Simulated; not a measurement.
A series of calculations on InH3Se

### Relaxation

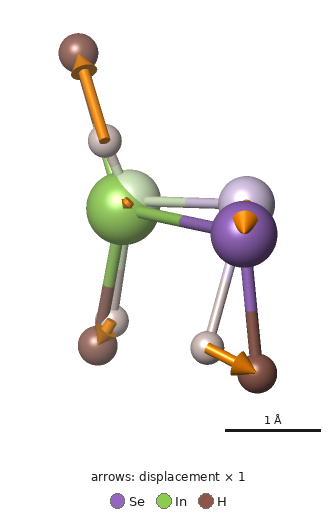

This is a relaxation of InH3Se (coarse preliminary run). The starting structure is drawn faded, the final one solid; orange arrows show the displacements, at their true length. The two geometries are superimposed by the best rigid fit.

Style: ball-and-stick. Shown from a free direction.

Method: RKS PBE-D4/def2-SVP. (force threshold 0.03 eV/Å; at most 250 steps)

Question: Atoms of which element are displaced furthest, and by how much?

Answer: Hydrogen: up to 1.13 Å, against 0.60 Å for selenium.

Question: What happened in the run?

Answer: The atom that moves furthest after the best rigid fit is an H atom (1.13 Å). By element the largest moves are H 1.13 Å, Se 0.60 Å, In 0.11 Å. Some distances before and after: H–In 0.720 → 1.733 Å, In–Se 2.055 → 2.545 Å, H–In 1.539 → 1.733 Å, H–Se 1.570 → 1.486 Å. Among the angles between lasting bonds that change: Se–In–H 89.1° → 113.7°, H–In–H 148.2° → 130.0°, In–Se–H 85.8° → 92.1°. Among other motions, groups turn about In–Se by about 35°. The optimiser took 12 steps.

### Relaxation

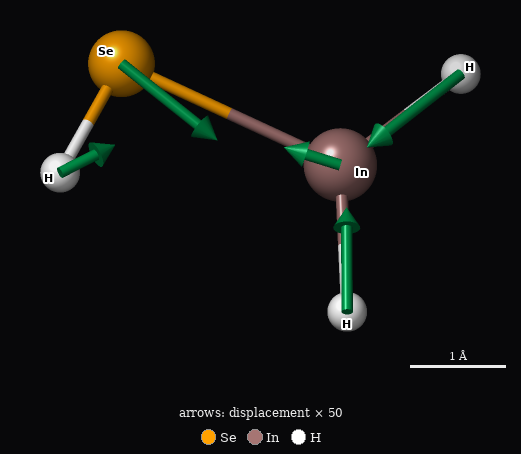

A relaxation of InH$_{3}$Se. The starting structure is drawn; green arrows show the displacements, magnified 50 times. The two geometries are superimposed by the best rigid fit.

Style: ball-and-stick. Shown at a tilt.

Computed with RKS PBE0-D4/def2-TZVP. (force threshold 0.005 eV/Å; at most 200 steps)

### Describe the change and its energy.

The largest move after the best rigid fit is that of an H atom, 0.027 Å. Largest moves by element: H 0.027 Å, Se 0.026 Å, In 0.013 Å. Some distances before and after: In–Se 2.545 → 2.508 Å, H–In 1.733 → 1.712 Å, H–Se 1.486 → 1.468 Å. After 3 accepted moves (4 points after the start) the energy has fallen by 0.016 eV. The largest force component goes from 0.45 to 0.0011 eV/Å. The line search rejected the trial step at point 3 of the run, counted from 0. The run took of the order of 50 core-seconds on a shared host.

### A change

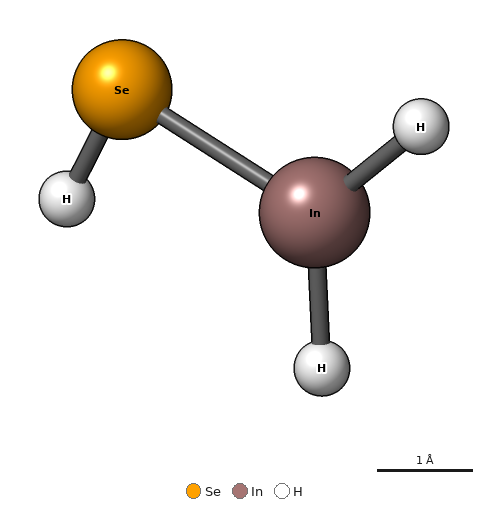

This is InH$_{3}$Se. A ball-and-stick model, seen at a tilt.

The calculation used an electronic-structure code, RHF-CCSD(T), frozen core/def2-TZVPP.

Now this is done to it. All atoms are moved at random (σ = 0.04 Å) from the PBE0-D4/def2-TZVP minimum.

The input:
```yaml
crystal:
  periodic: [false, false, false]
  atoms:
    - {symbol: Se, position_ang: [1.168665, -0.997031, 1.020505]}
    - {symbol: In, position_ang: [-0.144939, 0.633924, -0.386172]}
    - {symbol: H, position_ang: [0.102412, -2.024461, 0.804627]}
    - {symbol: H, position_ang: [-1.670323, 0.144745, -0.948715]}
    - {symbol: H, position_ang: [0.642891, 2.150009, -0.421740]}
basis:
  gaussian: {orbitals: def2-TZVPP}
correlation: {method: ccsd_t}
output: {forces: true}
```

Question: What does the calculation give for the changed structure?

Answer: The energy rises by 3.09 kJ/mol. The largest force is 0.81 eV/Å, on Se1. The forces point partly back along the displacements (cosine −0.49). At other levels of theory the same distortion costs 1.70 kJ/mol (RKS PBE-D4/def2-TZVPP), 2.60 kJ/mol (RKS r2SCAN-D4/def2-TZVPP), 2.86 kJ/mol (RKS PBE0-D4/def2-TZVPP), 3.26 kJ/mol (RKS wB97M-V/def2-TZVPP). Among the bonded contacts that change: Se1–H3 1.468 → 1.496 Å, Se1–In2 2.508 → 2.523 Å, In2–H4 1.712 → 1.698 Å. Among the angles between lasting bonds that change: Se1–In2–H5 114.2° → 110.2°, In2–Se1–H3 92.9° → 89.6°.

### A change

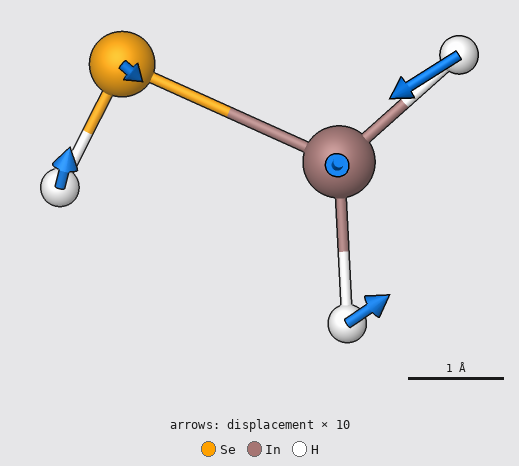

InH$_{3}$Se. The blue arrows show how the atoms are displaced, magnified 10 times. A ball-and-stick model, seen face on.

Method: RKS PBE-D4/def2-TZVPP.

Question: What was done to the structure, and with what result?

Answer: All atoms are moved at random (σ = 0.06 Å) from the PBE0-D4/def2-TZVP minimum. The energy rises by 2.81 kcal/mol. The largest force is 1.6 eV/Å, on the Se atom. The forces point partly back along the displacements (cosine −0.65). At other levels of theory the same distortion costs 1.90 kcal/mol (RKS r2SCAN-D4/def2-TZVPP), 2.02 kcal/mol (RKS PBE0-D4/def2-TZVPP), 1.58 kcal/mol (RKS wB97M-V/def2-TZVPP), 1.69 kcal/mol (RHF-CCSD(T), frozen core/def2-TZVPP). Among the bonded contacts that change: H–In 1.712 → 1.643 to 1.672 Å, H–Se 1.468 → 1.415 Å, In–Se 2.508 → 2.477 Å. Bond angles that change, for instance: Se–In–H 116.6° → 118.7°.

### Distortion

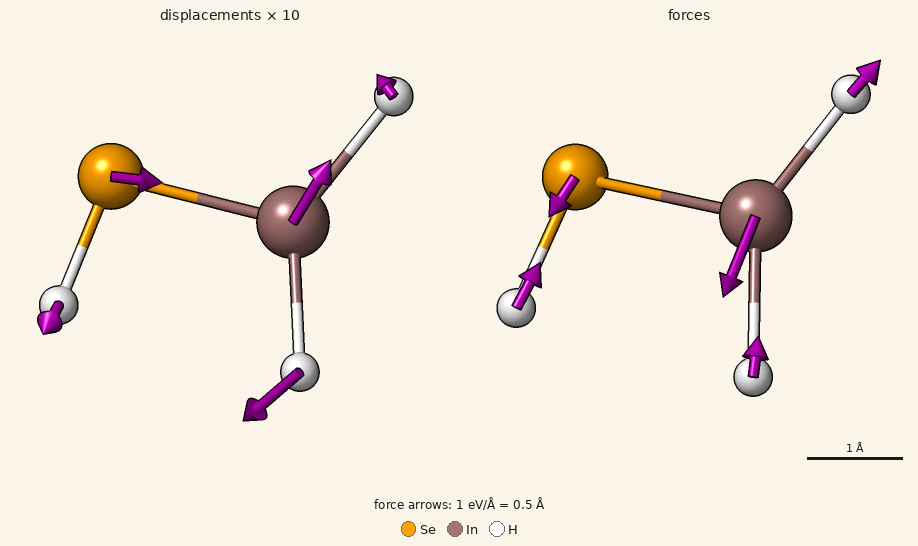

Left: InH$_{3}$Se, with purple arrows for the displacements applied to it. Right: the displaced structure with the computed forces. A ball-and-stick model, seen at a tilt.

Method: RKS PBE0-D4/def2-TZVPP.

Where do the forces point?

Answer. All atoms are moved at random (σ = 0.06 Å) from the PBE0-D4/def2-TZVP minimum. The energy rises by 2.87 kcal/mol. The largest force is 1.9 eV/Å, on the In atom. The forces point partly back along the displacements (cosine −0.60). At other levels of theory the same distortion costs 2.40 kcal/mol (RKS PBE-D4/def2-TZVPP), 2.81 kcal/mol (RKS r2SCAN-D4/def2-TZVPP), 3.08 kcal/mol (RKS wB97M-V/def2-TZVPP), 3.03 kcal/mol (RHF-CCSD(T), frozen core/def2-TZVPP). Some distances before and after: H–In 1.712 → 1.638 to 1.794 Å, H–Se 1.468 → 1.525 Å. Bond angles that change, for instance: Se–In–H 116.6° → 110.4°, H–In–H 129.2° → 135.2°.
